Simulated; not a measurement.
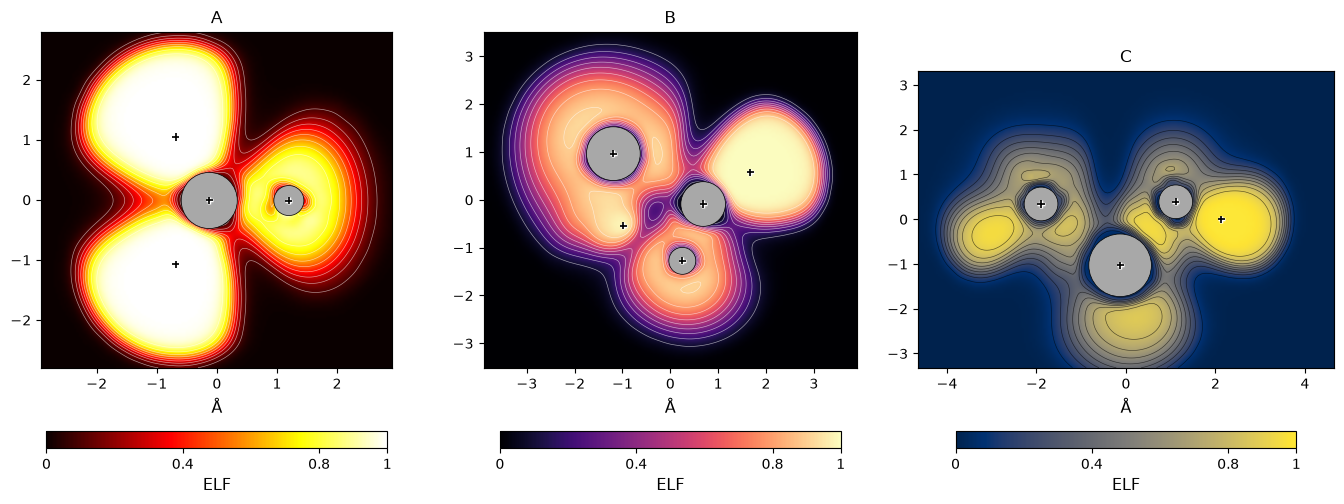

The electron localisation function of 3 systems, each on a plane through atoms (crosses mark nuclei in the plane; grey discs cover the cores).

All numbers below come from RKS PBE0-D4/def2-TZVPP.

System 1: CH5Si···CH3, the plane of atoms Si1, C5 and H10. A transition-state structure; geometry: PBE0-D4/def2-TZVP.

```xyz
11

Si   -1.1546    0.2093   -0.2434
C     0.4237   -1.3803   -0.2096
H    -0.6021   -0.8637   -1.1676
H    -1.6955   -0.4149    0.9985
C     0.0610    1.5847    0.1942
H    -0.0013   -2.3662   -0.0349
H     1.1420   -1.4025   -1.0290
H     0.9076   -0.9995    0.6881
H     0.7744    1.7176   -0.6230
H    -0.4718    2.5312    0.3130
H     0.6166    1.3842    1.1138
```

System 2: BFH2···HCl, the plane of atoms H4, B1 and F6. The product side of a reaction path; geometry: PBE0-D4/def2-TZVP.

```xyz
6

B    -0.3523    0.7300   -0.5493
Cl    1.0177   -1.7028    0.4608
H     0.6892    1.2259   -0.8664
H    -1.0415    0.0797   -1.2796
H     0.5006   -1.3214    1.5689
F    -0.8137    0.9886    0.6656
```

System 3: BHO···H2S, the plane of atoms O3, B1 and H5. A transition-state structure; geometry: PBE0-D4/def2-TZVP.

```xyz
6

B    -0.3578    0.7278   -0.3157
S     1.1470   -0.5696    0.5117
O    -0.8256   -0.0460   -1.2011
H     0.1801   -0.8878   -0.6156
H    -0.4504    1.8093    0.1679
H     0.3068   -1.0335    1.4528
```

Q: Match each panel to its system.

A: Panel A is system 2, BFH2···HCl: the plane holds B, H and F. B–F (1.33 Å): the ELF peaks at about 0.85 between the atoms: a polar covalent bond. Panel B is system 3, BHO···H2S: the plane holds B, S, O and H. O3···H4 (1.44 Å): the ELF climbs to about 0.90 towards the hydrogen, whose own shell it is. Panel C is system 1, CH5Si···CH3: the plane holds Si, C and H. C–Si (1.89 Å): the ELF peaks at about 0.95 between the atoms; a shared electron pair.

Run times: 3 timed runs behind this (PBE0-D4/def2-TZVPP; inputs of 6 to 11 atoms) took 1.4 to 2.5 s of wall time each, on 2 threads of Arm Neoverse V2. Launch command: `dft run in.yaml --threads 2 --pin off --events-out ev --progress --plain --max-ram 4352MiB`. The hosts were shared with other jobs. The program was a development build.
